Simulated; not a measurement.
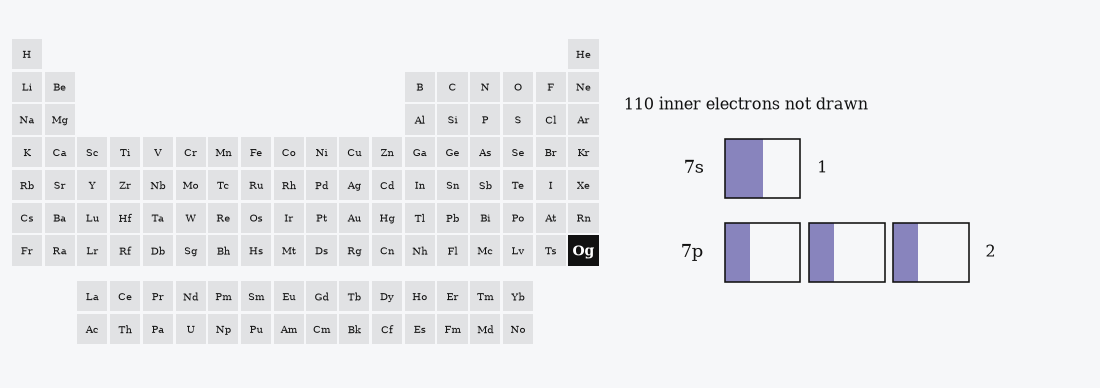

Figure 1. Left, the place of oganesson in the periodic table; right, the outer shells as the input fills them: a box for each of the 2l + 1 orbitals, shaded by the share of the shell that is filled, with the electron count at the right.

## Og⁵⁺: atomic calculation

System: the oganesson ion Og⁵⁺ in the configuration [Rn] 5f14 6d10 7s1 7p2 (high spin).
Method: scalar-relativistic Kohn-Sham, PBEsol, spin-polarised, spherical densities, finite nucleus (the in-house radial solver).

### The input
```
Z 118
configuration [Rn] 5f14 6d10 7s1 7p2
relativity scalar-relativistic
functional pbe_sol,pbe_sol
spin polarised
nucleus finite rms 6.1352 fm
c 137.035999084
```

Energies in input and log are in hartree, lengths in bohr (the nuclear radius in fm).

### Log
```
1s      1   1.0000       -8183.23921124
2s      1   1.0000       -1714.97012576
2p      1   3.0000       -1234.38219503
3s      1   1.0000        -467.59060783
3p      1   3.0000        -340.37317624
3d      1   5.0000        -271.77605777
4s      1   1.0000        -139.15180107
4p      1   3.0000         -98.09705290
4d      1   5.0000         -72.07976962
4f      1   7.0000         -49.03782573
5s      1   1.0000         -39.96984518
5p      1   3.0000         -26.09123383
5d      1   5.0000         -16.40234518
5f      1   7.0000          -7.69968529
6s      1   1.0000         -10.15490314
6p      1   3.0000          -6.10915187
6d      1   5.0000          -3.29435611
7s      1   1.0000          -2.91360403
7p      1   2.0000          -1.95816666
1s      2   1.0000       -8183.23561894
2s      2   1.0000       -1714.96831310
2p      2   3.0000       -1234.38025370
3s      2   1.0000        -467.58876521
3p      2   3.0000        -340.37138034
3d      2   5.0000        -271.77438791
4s      2   1.0000        -139.14946290
4p      2   3.0000         -98.09450270
4d      2   5.0000         -72.07707890
4f      2   7.0000         -49.03528041
5s      2   1.0000         -39.96582526
5p      2   3.0000         -26.08704198
5d      2   5.0000         -16.39711814
5f      2   7.0000          -7.69320074
6s      2   1.0000         -10.14556283
6p      2   3.0000          -6.09544185
6d      2   5.0000          -3.25795428
7s      2   0.0000          -2.83050036
7p      2   0.0000          -1.85682008
Etot -54139.15547651817
Ekin 75534.58425763335
Encl -147528.70788884722
Eh 18597.66679745582
Exc -742.6986427601262
err 6.511418755132219e-09
it 15
```

### Slater integrals of the outer shells (hartree)

```tsv
integral	value
F0(7p,7p)	0.4127
F2(7p,7p)	0.2314
F0(7p,7s)	0.4558
G1(7p,7s)	0.2380
F0(7p,6d)	0.4861
F2(7p,6d)	0.1914
G1(7p,6d)	0.0748
G3(7p,6d)	0.0662
F0(7p,6p)	0.5046
F2(7p,6p)	0.1539
G0(7p,6p)	0.0255
G2(7p,6p)	0.0365
F0(7s,7s)	0.5303
F0(7s,6d)	0.5903
```

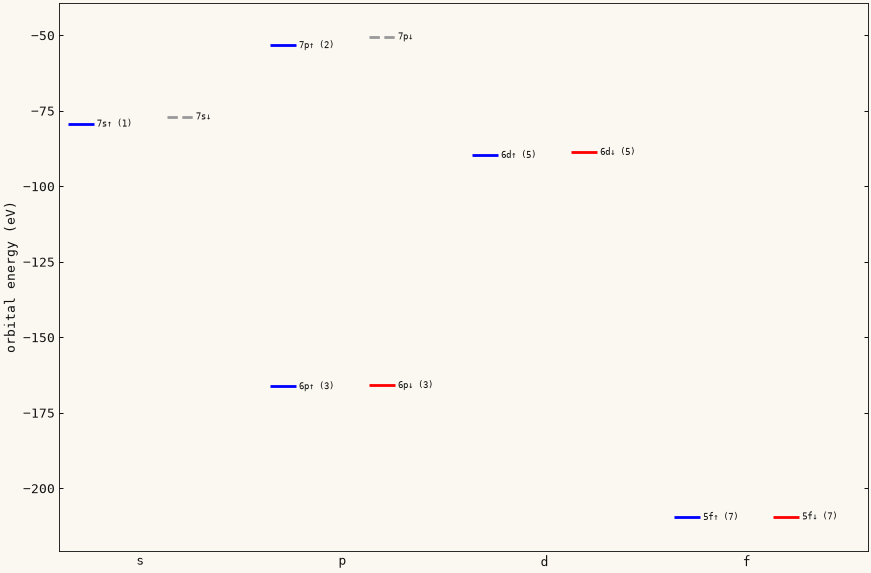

Figure 2. The outer levels are drawn by angular momentum (occupations in brackets, up spins at the left of each column and down spins at the right, empty levels dashed). The highest occupied level is 7p up at −53.3 eV. The highest 6 occupied levels, from the top down, are 7p up (−53.3 eV), 7s up (−79.3 eV), 6d down (−88.7 eV), 6d up (−89.6 eV), 6p down (−165.9 eV), 6p up (−166.2 eV). The lowest empty level drawn is 7s down at −77.0 eV. The largest exchange splitting (down less up) among the shells drawn in both spins is that of 7p, 2.76 eV. The order isn't aufbau: the empty 7s down level lies under the highest occupied one.

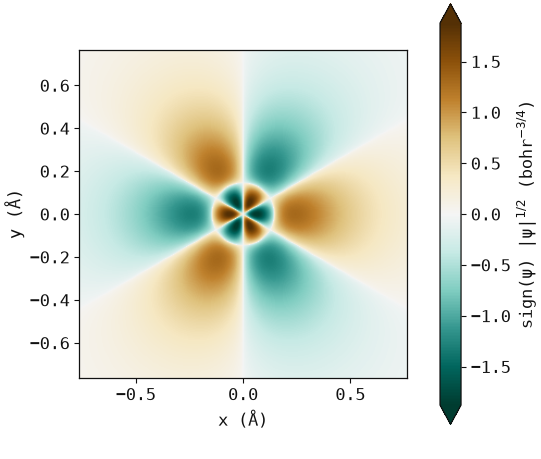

Figure 3. The 5f(x(x²−3y²)) orbital of down spin. The radial function comes from the spherical calculation and is multiplied by a real spherical harmonic; the overall sign is chosen so that the largest lobe of P(r) is positive; at the scalar-relativistic level it is the large component. In the xy plane through the nucleus, the colour gives the signed square root of ψ. (1 bohr = 0.529 Å.) It has three nodal planes that hold the z axis and 1 radial node, at r = 0.275 bohr. The outermost maximum of P² lies at 0.545 bohr, ⟨r⟩ = 0.611 bohr, 90 % of the charge lies within 0.907 bohr, and the eigenvalue is −209.3 eV, with 7 electrons in the shell for this spin.

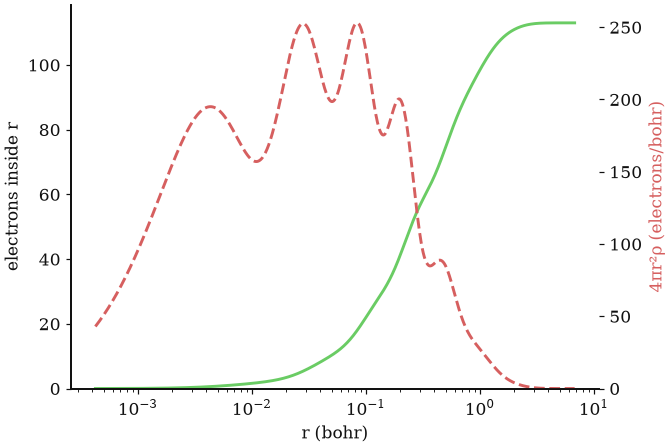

Figure 4. The number of electrons inside radius r (solid) and the radial density 4πr²ρ (dashed). The count levels off at 113 electrons. Half of them lie within 0.297 bohr, 90 % within 1.13 bohr and 99 % within 2.30 bohr. The radial density has minima at 0.0109, 0.0507, 0.142 and 0.366 bohr, where the count stands at 1.7, 10.4, 30.3 and 62.8; these part the shells that the density resolves.

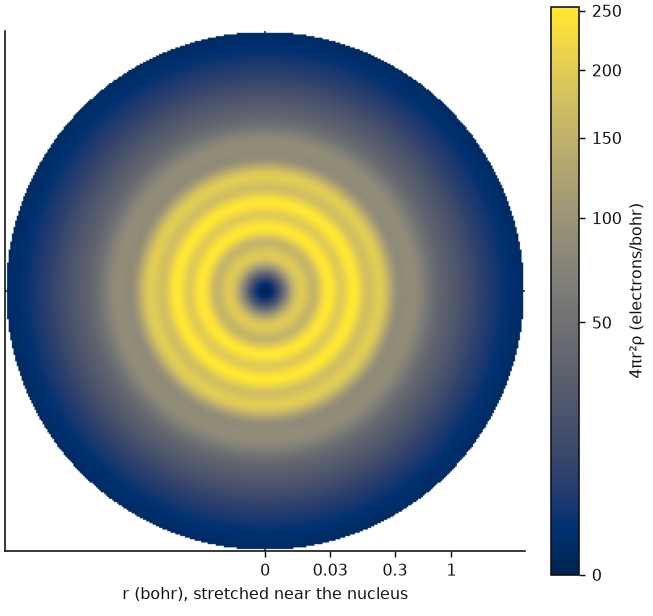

Figure 5. The radial density 4πr²ρ as a disc about the nucleus, with the radius drawn as r to the power 0.3. There are 5 maxima, at r = 0.00432, 0.0281, 0.0840, 0.196 and 0.447 bohr, parted by minima at 0.0109, 0.0507, 0.142 and 0.366 bohr, inside which lie 1.7, 10.4, 30.3 and 62.8 electrons. The outermost maximum rises little above the minimum before it. The configuration has 7 principal shells, so not every shell has a maximum of its own.

### Summary

- outcome: converged
- total energy: −54139.1555 hartree
- kinetic energy: 75534.5843 hartree
- electron–nucleus energy: −147528.7079 hartree
- Hartree energy: 18597.6668 hartree
- exchange–correlation energy: −742.698643 hartree
- radius at density 0.001 e/bohr³: 3.56 bohr
- SCF iterations: 15
- hardware: 1 CPU thread, shared host

Run time: the run behind this took 0.45 s on one thread (processor not recorded).
